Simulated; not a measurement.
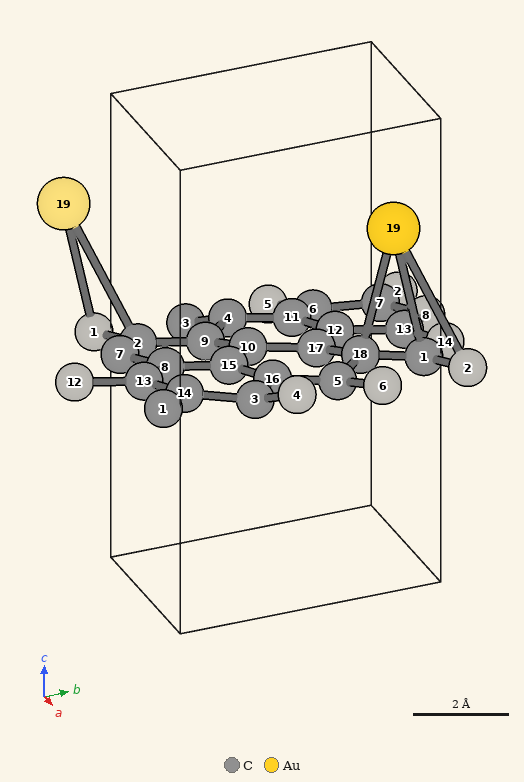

*The structure as given in the input (ball-and-stick view of the cell of the calculation, with the vacuum cut short, seen slightly off an axis; neighbours outside the cell are drawn fainter; atoms are numbered from 1 in the order of the input). An atom can appear more than once, as a periodic image.*

## Molecular dynamics of AuC18 (part 1 of 5)

AuC18 (slab, 19 atoms in the cell), computed with DFT r2SCAN, scalar-relativistic, plane waves, PAW, spin-polarised.

It belongs to a series of runs on one base structure; here: dynamics from the last frame of the run before. Figures and captions count atoms from 1; the log counts them from 0 in places.

## Input file
```yaml
accuracy: low
crystal:
  lattice:
    - [7.398, 0.0, 0.0]
    - [-3.699, 6.406856, 0.0]
    - [0.0, 0.0, 13.0]
  atoms:
    - { symbol: C, position: [-0.05744632, -0.04899028, 0.05507891] }
    - { symbol: C, position: [0.16955674, 0.05866898, 0.05656009] }
    - { symbol: C, position: [-0.03780155, 0.29808062, 0.04255905] }
    - { symbol: C, position: [0.1733158, 0.40273744, 0.06886325] }
    - { symbol: C, position: [-0.05670726, 0.61962712, 0.04360449] }
    - { symbol: C, position: [0.17683603, 0.72998195, 0.05598479] }
    - { symbol: C, position: [0.28758056, -0.0411561, 0.06082361] }
    - { symbol: C, position: [0.50367754, 0.07549443, 0.05822292] }
    - { symbol: C, position: [0.27752873, 0.28965404, 0.05313224] }
    - { symbol: C, position: [0.49955136, 0.3938021, 0.06333909] }
    - { symbol: C, position: [0.28929612, 0.61904905, 0.06570079] }
    - { symbol: C, position: [0.50335399, 0.72690095, 0.06243448] }
    - { symbol: C, position: [0.61384635, -0.03615224, 0.05757913] }
    - { symbol: C, position: [0.83194364, 0.06164101, 0.05653688] }
    - { symbol: C, position: [0.61936745, 0.28864117, 0.05676178] }
    - { symbol: C, position: [0.83932937, 0.39777136, 0.05249359] }
    - { symbol: C, position: [0.61865736, 0.62489129, 0.05645877] }
    - { symbol: C, position: [0.8396193, 0.73546346, 0.06431388] }
    - { symbol: Au, position: [-0.04394226, 0.83078868, 0.28254355], spin: 1.0 }
magnetization:
  spin_polarized: true
basis:
  ecutwfc: 500.0
kpoints:
  mp_grid: { grid: [2, 2, 1] }
hamiltonian:
  xc: r2scan
scf:
  occupations: { method: fermi_dirac, width: 0.05 }
  lower_state_search: "off"
md:
  timestep: 1
  n_steps: 130
  ensemble: nvt_langevin
  temperature: 1350.0
  initial_velocities: maxwell_boltzmann
  seed: 583912
  friction: 0.02
```

Run as:
```bash
dft run input.yaml --threads 4 --pin off --max-ram 10240MiB --backend cpu --events-out ev --progress --plain --runs-dir out
```

## Output
```
Warning: md: disabling space-group detection — thermal motion breaks the input geometry's symmetry, so no spatial operation reduces the k-mesh or symmetrises the density; time reversal is kept, so that k and −k are solved as one point where they differ and the mesh holds both, and exact exchange and, on two spinor components, a DFT+U term hold to it where the run has them: on two components no moment then forms, and a state that bears one, which a typed moment (crystal.atoms[].spin; refused beside efield: under a hybrid functional) reaches, can lie lower, under hf by electronvolts; crystal.symmetry.detect: false (a key that needs symmetry detection or time reversal refuses this as the deck is read) with time_reversal: false beside it drops time reversal too
settings of this run that can trade accuracy for cost: accuracy: low. Do not mix this run's numbers with those of runs without the same settings; the input reference describes each key
Engine: dft, x86_64-unknown-linux-gnu
Pseudopotentials: kind: paw
Pseudopotential: C, paw, valence charge 4, recommended cutoff 500 eV (meta_gga), C.paw
Pseudopotential: Au, paw, valence charge 19, recommended cutoff 500 eV (meta_gga), Au.paw
Functional definition: r2SCAN
  parameter k0 = 0.174
  parameter k1 = 0.065
  parameter a1 = 4.9479
  exchange = r2scan_x(k0 = k0, k1 = k1, a1 = a1)
  correlation = r2scan_c
Crystal: 19 atoms, lattice volume = 616.173 Å³
Basis set: ecut = 500 eV, 15665 PW (Γ), exchange–correlation on 162×162×288 points (27 copies of the dense FFT grid, shifted against one another)
Bands: 65, of which v1, the nominal top of the filled ones, is band 46 counted from 1 (45 counted from 0)
Symmetry: 1 space group operations
k-points: 4
Non-local potential: C, projectors of the file, l = 0: 2, l = 1: 2, l = 2: 1
Non-local potential: Au, projectors of the file, l = 0: 3, l = 1: 2, l = 2: 2, l = 3: 1
PAW form: soft (Blöchl's): semilocal exchange-correlation on the pseudo side does not see the compensation charge
PAW frozen core: C, regenerated for the run's functional (the file was generated under x = pbe(κ = 0.804, μ = 0.2195149727645171), c = pbe(β = 0.06672455060314922))
PAW frozen core: Au, regenerated for the run's functional (the file was generated under x = pbe(κ = 0.804, μ = 0.2195149727645171), c = pbe(β = 0.06672455060314922))
PAW one-centre angular grid: C, 302 points (default); XC on 239 of its mesh's 2573 points in the sphere
PAW one-centre angular grid: Au, 590 points (default); XC on 160 Gauss nodes
Initial density: superposition of atomic densities (neutral atoms: chi_scale 0, normalization atom)
Starting moments: Σ|m| = 1 μB on 1 of 19 sites
Initial wavefunctions: pseudopotential atomic-orbital guess
Functional: x = r2scan, c = r2scan; τ floored in thin density (d = 2e-4 eV/Å³)
SCF iter   1: F=-17674.762644 eV  HF=-17696.261662 eV  |F-HF|=2.15e1  |Δ(HF+E_count)|=         —  Δρ=3.43e-2 (↑3.43e-2 ↓3.29e-2)  dr2=3.26e1  dr2_τ=1.47e0  dr2_m=4.75e-1  M=0.003 μB ∫|m|=0.191 μB  β_m=0.30  ethr=3.10e-3  ⟨swp⟩=11.9  Hψ=3151  notcnv=0  defer=19
preconditioner: auto → Resta (q_TF=auto, 1.984 Å⁻¹)  ε∞=1.8  [insulator: Δε(μ)=0.586 eV  Ē_g=14.582 eV  σ=0.050 eV  W_gap=0.99  n_scr=86 (ndim 8)  ℏωp=13.3 eV  f_vac=0.615  D(μ)=0.10/eV (n_scr^D=0)  ε∞_Penn≈1.8  vacuum switching on, ρ_ref=1.5e-2 e/Å³]
spin=Collinear: Resta preconditioning applied to the charge; magnetization (m = ρ↑ − ρ↓) channel mixes plain (no charge-response kernel on spin).
SCF iter   2: F=-17683.508906 eV  HF=-17689.869741 eV  |F-HF|=6.36e0  |Δ(HF+E_count)|=    6.39e0  Δρ=2.40e-2 (↑2.15e-2 ↓2.40e-2)  dr2=1.19e1  dr2_τ=1.48e-1  dr2_m=2.71e-1  M=0.036 μB ∫|m|=0.097 μB  β_m=0.30  ethr=3.10e-3  ⟨swp⟩=4.8  Hψ=1247  notcnv=0  defer=88  κ⁻¹=1.0e0(r=1)
SCF iter   3: F=-17682.713555 eV  HF=-17688.698567 eV  |F-HF|=5.99e0  |Δ(HF+E_count)|=    1.17e0  Δρ=1.71e-2 (↑1.71e-2 ↓1.63e-2)  dr2=9.04e0  dr2_τ=9.67e-2  dr2_m=1.29e-1  M=0.162 μB ∫|m|=0.187 μB  β_m=0.30  ethr=3.10e-3  ⟨swp⟩=3.0  Hψ=831  notcnv=0  defer=101  κ⁻¹=5.9e-2(r=2)
SCF iter   4: F=-17684.591086 eV  HF=-17688.206363 eV  |F-HF|=3.62e0  |Δ(HF+E_count)|=   4.92e-1  Δρ=7.96e-3 (↑6.35e-3 ↓7.96e-3)  dr2=4.33e0  dr2_τ=7.34e-2  dr2_m=7.97e-2  M=0.000 μB ∫|m|=0.044 μB  β_m=0.30  ethr=3.10e-3  ⟨swp⟩=4.8  Hψ=1516  notcnv=0  defer=102  κ⁻¹=1.9e-3(r=3)
SCF iter   5: F=-17685.720373 eV  HF=-17687.569594 eV  |F-HF|=1.85e0  |Δ(HF+E_count)|=   6.37e-1  Δρ=5.59e-3 (↑4.82e-3 ↓5.59e-3)  dr2=2.31e0  dr2_τ=4.86e-3  dr2_m=3.84e-2  M=0.024 μB ∫|m|=0.053 μB  β_m=0.30  ethr=3.10e-3  ⟨swp⟩=2.6  Hψ=664  notcnv=0  defer=105  κ⁻¹=4.6e-4(r=4)
SCF iter   6: F=-17687.145102 eV  HF=-17687.412006 eV  |F-HF|=2.67e-1  |Δ(HF+E_count)|=   1.58e-1  Δρ=2.92e-3 (↑2.92e-3 ↓2.23e-3)  dr2=3.65e-1  dr2_τ=1.79e-2  dr2_m=1.55e-2  M=0.304 μB ∫|m|=0.327 μB  β_m=0.30  ethr=2.54e-3  ⟨swp⟩=2.0  Hψ=657  notcnv=0  defer=103  κ⁻¹=3.3e-4(r=5)
SCF iter   7: F=-17687.356881 eV  HF=-17687.435821 eV  |F-HF|=7.89e-2  |Δ(HF+E_count)|=   2.38e-2  Δρ=1.94e-3 (↑1.94e-3 ↓1.67e-3)  dr2=1.31e-1  dr2_τ=4.33e-3  dr2_m=9.95e-3  M=0.355 μB ∫|m|=0.399 μB  β_m=1.00  ethr=4.01e-4  ⟨swp⟩=2.9  Hψ=670  notcnv=0  defer=104  κ⁻¹=2.4e-4(r=6)
SCF iter   8: F=-17687.445152 eV  HF=-17687.500241 eV  |F-HF|=5.51e-2  |Δ(HF+E_count)|=   6.44e-2  Δρ=2.42e-3 (↑1.12e-3 ↓2.42e-3)  dr2=1.41e-1  dr2_τ=3.58e-3  dr2_m=1.53e-2  M=0.752 μB ∫|m|=0.890 μB  β_m=1.00  ethr=1.44e-4  ⟨swp⟩=2.5  Hψ=549  notcnv=0  defer=104  κ⁻¹=6.2e-5(r=7)
SCF iter   9: F=-17687.475562 eV  HF=-17687.579848 eV  |F-HF|=1.04e-1  |Δ(HF+E_count)|=   7.96e-2  Δρ=1.44e-3 (↑7.73e-4 ↓1.44e-3)  dr2=1.34e-1  dr2_τ=2.08e-4  dr2_m=2.98e-3  M=0.827 μB ∫|m|=1.108 μB  β_m=1.00  ethr=1.44e-4  ⟨swp⟩=2.2  Hψ=623  notcnv=0  defer=103  κ⁻¹=5.8e-6(r=8)
SCF iter  10: F=-17687.475109 eV  HF=-17687.588929 eV  |F-HF|=1.14e-1  |Δ(HF+E_count)|=   9.08e-3  Δρ=1.04e-3 (↑9.14e-4 ↓1.04e-3)  dr2=1.37e-1  dr2_τ=1.58e-4  dr2_m=7.86e-4  M=0.827 μB ∫|m|=1.220 μB  β_m=1.20  ethr=1.44e-4  ⟨swp⟩=1.2  Hψ=559  notcnv=0  defer=103
Mixer restart at iter 10: flushing history
spin-set hold released at iteration 10 (site moments contracting): the magnetisation degrees of freedom join the quasi-Newton model from the next iteration; the mixer history was flushed
SCF iter  11: F=-17687.552453 eV  HF=-17687.558588 eV  |F-HF|=6.14e-3  |Δ(HF+E_count)|=   3.03e-2  Δρ=6.80e-4 (↑6.80e-4 ↓6.03e-4)  dr2=1.63e-2  dr2_τ=4.52e-4  dr2_m=8.11e-4  M=0.814 μB ∫|m|=1.305 μB  β_m=1.20  ethr=1.44e-4  ⟨swp⟩=3.0  Hψ=578  notcnv=0  defer=104  κ⁻¹=1.0e0(r=1)
SCF iter  12: F=-17687.559078 eV  HF=-17687.562796 eV  |F-HF|=3.72e-3  |Δ(HF+E_count)|=   4.21e-3  Δρ=6.35e-4 (↑5.44e-4 ↓6.35e-4)  dr2=1.04e-2  dr2_τ=2.02e-4  dr2_m=1.29e-3  M=0.799 μB ∫|m|=1.405 μB  β_m=1.20  ethr=1.79e-5  ⟨swp⟩=2.5  Hψ=936  notcnv=0  defer=103  κ⁻¹=4.1e-2(r=2)
SCF iter  13: F=-17687.566119 eV  HF=-17687.568039 eV  |F-HF|=1.92e-3  |Δ(HF+E_count)|=   5.24e-3  Δρ=6.61e-4 (↑6.61e-4 ↓6.45e-4)  dr2=8.75e-3  dr2_τ=2.37e-4  dr2_m=2.01e-3  M=0.900 μB ∫|m|=1.610 μB  β_m=1.20  ethr=1.14e-5  ⟨swp⟩=2.5  Hψ=773  notcnv=0  defer=103  κ⁻¹=7.3e-3(r=3)
SCF iter  14: F=-17687.570260 eV  HF=-17687.569936 eV  |F-HF|=3.24e-4  |Δ(HF+E_count)|=   1.90e-3  Δρ=6.75e-4 (↑6.75e-4 ↓6.29e-4)  dr2=6.19e-3  dr2_τ=2.32e-4  dr2_m=2.09e-3  M=0.913 μB ∫|m|=1.678 μB  β_m=1.20  ethr=9.61e-6  ⟨swp⟩=1.5  Hψ=582  notcnv=0  defer=103  κ⁻¹=1.6e-4(r=4)
SCF iter  15: F=-17687.565540 eV  HF=-17687.566727 eV  |F-HF|=1.19e-3  |Δ(HF+E_count)|=   3.21e-3  Δρ=6.25e-4 (↑6.25e-4 ↓5.96e-4)  dr2=7.17e-3  dr2_τ=2.09e-4  dr2_m=1.75e-3  M=0.889 μB ∫|m|=1.560 μB  β_m=1.20  ethr=6.80e-6  ⟨swp⟩=2.8  Hψ=793  notcnv=0  defer=103  κ⁻¹=4.2e-5(r=5)
SCF iter  16: F=-17687.557362 eV  HF=-17687.557084 eV  |F-HF|=2.78e-4  |Δ(HF+E_count)|=   9.64e-3  Δρ=2.51e-4 (↑1.75e-4 ↓2.51e-4)  dr2=9.92e-4  dr2_τ=2.10e-5  dr2_m=1.02e-4  M=0.726 μB ∫|m|=1.080 μB  β_m=1.20  ethr=6.80e-6  ⟨swp⟩=3.8  Hψ=1131  notcnv=0  defer=103  κ⁻¹=2.2e-5(r=6)
SCF iter  17: F=-17687.556927 eV  HF=-17687.557749 eV  |F-HF|=8.22e-4  |Δ(HF+E_count)|=   6.66e-4  Δρ=2.22e-4 (↑1.26e-4 ↓2.22e-4)  dr2=1.76e-3  dr2_τ=1.94e-5  dr2_m=7.43e-5  M=0.729 μB ∫|m|=1.069 μB  β_m=1.20  ethr=1.09e-6  ⟨swp⟩=2.2  Hψ=873  notcnv=0  defer=103  κ⁻¹=2.2e-5(r=7)
SCF iter  18: F=-17687.557882 eV  HF=-17687.558108 eV  |F-HF|=2.26e-4  |Δ(HF+E_count)|=   3.59e-4  Δρ=1.27e-4 (↑1.12e-4 ↓1.27e-4)  dr2=5.49e-4  dr2_τ=7.81e-6  dr2_m=5.09e-5  M=0.708 μB ∫|m|=1.056 μB  β_m=1.20  ethr=1.09e-6  ⟨swp⟩=2.5  Hψ=819  notcnv=0  defer=103  κ⁻¹=2.1e-5(r=8)
SCF iter  19: F=-17687.557932 eV  HF=-17687.557919 eV  |F-HF|=1.28e-5  |Δ(HF+E_count)|=   1.89e-4  Δρ=4.72e-5 (↑4.61e-5 ↓4.72e-5)  dr2=5.01e-5  dr2_τ=1.17e-6  dr2_m=5.99e-6  M=0.680 μB ∫|m|=1.097 μB  β_m=1.20  ethr=6.03e-7  ⟨swp⟩=3.0  Hψ=868  notcnv=0  defer=103  κ⁻¹=5.2e-5(r=8)
SCF iter  20: F=-17687.558308 eV  HF=-17687.558293 eV  |F-HF|=1.52e-5  |Δ(HF+E_count)|=   3.74e-4  Δρ=3.02e-5 (↑2.89e-5 ↓3.02e-5)  dr2=1.54e-5  dr2_τ=4.10e-7  dr2_m=2.94e-6  M=0.676 μB ∫|m|=1.095 μB  β_m=1.20  ethr=5.50e-8  ⟨swp⟩=2.0  Hψ=728  notcnv=0  defer=103  κ⁻¹=5.9e-5(r=8)
SCF iter  21: F=-17687.558313 eV  HF=-17687.558304 eV  |F-HF|=8.78e-6  |Δ(HF+E_count)|=   1.12e-5  Δρ=1.37e-5 (↑1.37e-5 ↓1.31e-5)  dr2=1.25e-6  dr2_τ=8.03e-8  dr2_m=7.51e-7  M=0.673 μB ∫|m|=1.093 μB  β_m=1.20  ethr=1.69e-8  ⟨swp⟩=2.2  Hψ=776  notcnv=0  defer=103  κ⁻¹=4.5e-5(r=8)
SCF iter  22: F=-17687.558312 eV  HF=-17687.558309 eV  |F-HF|=3.14e-6  |Δ(HF+E_count)|=   5.10e-6  Δρ=7.63e-6 (↑6.00e-6 ↓7.63e-6)  dr2=3.56e-7  dr2_τ=2.02e-8  dr2_m=2.15e-7  M=0.670 μB ∫|m|=1.092 μB  β_m=1.20  ethr=1.38e-9  ⟨swp⟩=3.0  Hψ=1055  notcnv=0  defer=103  κ⁻¹=1.2e-5(r=8)
SCF iter  23: F=-17687.558313 eV  HF=-17687.558312 eV  |F-HF|=9.85e-7  |Δ(HF+E_count)|=   2.66e-6  Δρ=4.56e-6 (↑3.78e-6 ↓4.56e-6)  dr2=5.76e-8  dr2_τ=8.22e-9  dr2_m=7.65e-8  M=0.669 μB ∫|m|=1.093 μB  β_m=1.20  ethr=1.10e-10  ⟨swp⟩=2.9  Hψ=2057  notcnv=0  κ⁻¹=2.2e-6(r=8)
iter 24 did not close the SCF: its close was put off for a magnetic moment that had not settled (scf_convergence_deferred on its scf_iter line)
SCF iter  24: F=-17687.558313 eV  HF=-17687.558313 eV  |F-HF|=2.13e-7  |Δ(HF+E_count)|=   1.28e-6  Δρ=2.69e-6 (↑2.01e-6 ↓2.69e-6)  dr2=3.48e-8  dr2_τ=2.35e-9  dr2_m=2.40e-8  M=0.667 μB ∫|m|=1.094 μB  β_m=1.20  ethr=6.33e-11  ⟨swp⟩=5.0  Hψ=1880  notcnv=0  κ⁻¹=1.3e-6(r=8)
iter 25 did not close the SCF: its close was put off for a magnetic moment that had not settled (scf_convergence_deferred on its scf_iter line)
SCF iter  25: F=-17687.558313 eV  HF=-17687.558313 eV  |F-HF|=6.84e-8  |Δ(HF+E_count)|=   3.19e-7  Δρ=1.36e-6 (↑1.17e-6 ↓1.36e-6)  dr2=5.50e-9  dr2_τ=7.47e-10  dr2_m=6.45e-9  M=0.665 μB ∫|m|=1.095 μB  β_m=1.20  ethr=3.82e-11  ⟨swp⟩=2.0  Hψ=1917  notcnv=0  κ⁻¹=8.5e-7(r=8)
[...]
the SCF closed 9.45 meV above the free energy of iteration 14 of the SCF that came to this state, or of a state that it met there and left: the closed state is not the lowest of this functional
  greatest PAW one-centre occupation: 1.004 electrons in one spin orbital (limit 2), on the Au atom at site 18 (counted from 0), in its partial waves of l = 0
md step     0: t =     0.00 fs  T =  1278.9 K  F+E_penalty+E_count = -17687.55831331 eV  E_kin = 3.141018 eV  (31 SCF iters)
Initial density: handed on by an earlier stage of this run
Starting moments: Σ|m| = 1 μB on 1 of 19 sites; this step starts from the density that it was given
Initial wavefunctions: those handed on with the density
preconditioner: auto → LDOS  [metal: Δε(μ)=0.043 eV  Ē_g=13.725 eV  σ=0.050 eV  W_gap=0.21  n_scr=86 (ndim 8)  ℏωp=13.6 eV  f_vac=0.643  D(μ)=4.12/eV (n_scr^D=22)]
spin=Collinear: LDOS preconditioning applied to the charge; magnetization (m = ρ↑ − ρ↓) channel mixes plain (no charge-response kernel on spin).
the SCF closed 1.32 meV above the free energy of iteration 6 of the SCF that came to this state, or of a state that it met there and left: the closed state is not the lowest of this functional
md step     1: t =     1.00 fs  T =  1263.0 K  F+E_penalty+E_count = -17687.55191272 eV  E_kin = 3.101966 eV  (17 SCF iters)
[... from here on the SCF iterations and repeated set-up lines of each step are left out, up to the last step ...]
md step     2: t =     2.00 fs  T =  1362.1 K  F+E_penalty+E_count = -17687.51918172 eV  E_kin = 3.345277 eV  (15 SCF iters)
md step     3: t =     3.00 fs  T =  1423.3 K  F+E_penalty+E_count = -17687.49074610 eV  E_kin = 3.495605 eV  (15 SCF iters)
md step     4: t =     4.00 fs  T =  1413.4 K  F+E_penalty+E_count = -17687.43825244 eV  E_kin = 3.471348 eV  (15 SCF iters)
md step     5: t =     5.00 fs  T =  1467.0 K  F+E_penalty+E_count = -17687.36346109 eV  E_kin = 3.602769 eV  (16 SCF iters)
md step     6: t =     6.00 fs  T =  1394.1 K  F+E_penalty+E_count = -17687.28435380 eV  E_kin = 3.423844 eV  (17 SCF iters)
md step     7: t =     7.00 fs  T =  1370.3 K  F+E_penalty+E_count = -17687.16864553 eV  E_kin = 3.365283 eV  (16 SCF iters)
md step     8: t =     8.00 fs  T =  1263.5 K  F+E_penalty+E_count = -17687.02450768 eV  E_kin = 3.103089 eV  (15 SCF iters)
md step     9: t =     9.00 fs  T =  1220.9 K  F+E_penalty+E_count = -17686.85095146 eV  E_kin = 2.998373 eV  (16 SCF iters)
md step    10: t =    10.00 fs  T =  1144.8 K  F+E_penalty+E_count = -17686.65090070 eV  E_kin = 2.811624 eV  (17 SCF iters)
md step    11: t =    11.00 fs  T =  1042.3 K  F+E_penalty+E_count = -17686.46558808 eV  E_kin = 2.559944 eV  (19 SCF iters)
md step    12: t =    12.00 fs  T =   969.0 K  F+E_penalty+E_count = -17686.31855965 eV  E_kin = 2.379898 eV  (18 SCF iters)
md step    13: t =    13.00 fs  T =   863.9 K  F+E_penalty+E_count = -17686.20823774 eV  E_kin = 2.121664 eV  (16 SCF iters)
md step    14: t =    14.00 fs  T =   872.1 K  F+E_penalty+E_count = -17686.11861404 eV  E_kin = 2.141757 eV  (15 SCF iters)
md step    15: t =    15.00 fs  T =   867.6 K  F+E_penalty+E_count = -17686.04480963 eV  E_kin = 2.130842 eV  (15 SCF iters)
md step    16: t =    16.00 fs  T =   875.8 K  F+E_penalty+E_count = -17685.99660094 eV  E_kin = 2.150851 eV  (15 SCF iters)
md step    17: t =    17.00 fs  T =   860.5 K  F+E_penalty+E_count = -17686.00605736 eV  E_kin = 2.113324 eV  (13 SCF iters)
md step    18: t =    18.00 fs  T =  1017.7 K  F+E_penalty+E_count = -17686.08937043 eV  E_kin = 2.499369 eV  (14 SCF iters)
md step    19: t =    19.00 fs  T =  1187.8 K  F+E_penalty+E_count = -17686.22563910 eV  E_kin = 2.917275 eV  (17 SCF iters)
md step    20: t =    20.00 fs  T =  1273.1 K  F+E_penalty+E_count = -17686.38410068 eV  E_kin = 3.126577 eV  (18 SCF iters)
md step    21: t =    21.00 fs  T =  1279.7 K  F+E_penalty+E_count = -17686.54550938 eV  E_kin = 3.142965 eV  (15 SCF iters)
md step    22: t =    22.00 fs  T =  1318.6 K  F+E_penalty+E_count = -17686.67614792 eV  E_kin = 3.238325 eV  (16 SCF iters)
md step    23: t =    23.00 fs  T =  1350.7 K  F+E_penalty+E_count = -17686.75021665 eV  E_kin = 3.317212 eV  (13 SCF iters)
```

Timing: the r2SCAN dynamics run behind this (19 atoms in its input) took 29 min of wall time on 4 threads of AMD EPYC 9R14 (Zen 4), with a peak memory of 2.2 GiB. The host was shared, and the program was a development build.
